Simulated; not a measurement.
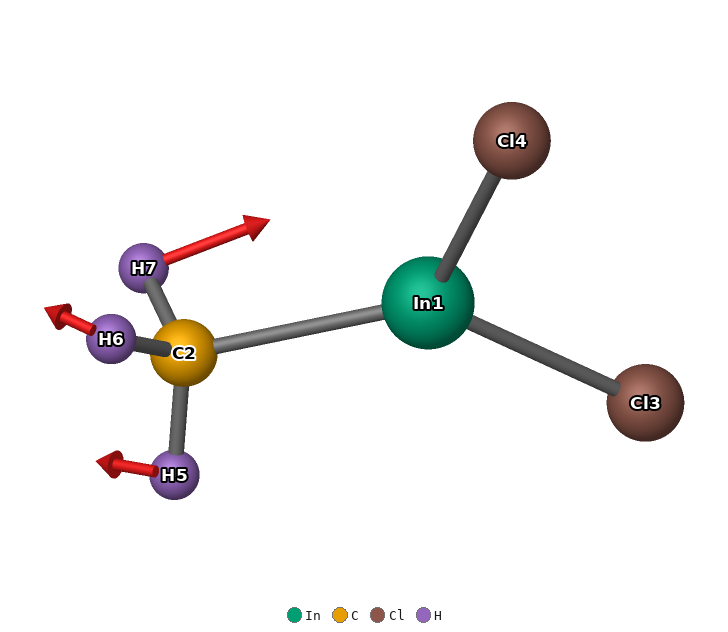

The arrows show one normal mode. Harmonic vibrations computed with RKS PBE0-D4/def2-TZVP, core potentials on In at a stationary point of the same level.

Question: What kind of motion is it?

Answer: Mostly H–C–In bending.

Question: At what wavenumber does it lie?

Answer: 730 cm⁻¹; it is mode 8 of 15 counted from the lowest.

Run time: the PBE0-D4/def2-TZVP vibrational analysis behind this (7 atoms in its input) took 58 s of wall time on 8 threads of Arm Neoverse V1. The host was shared, so the time is rough. The program was a development build.
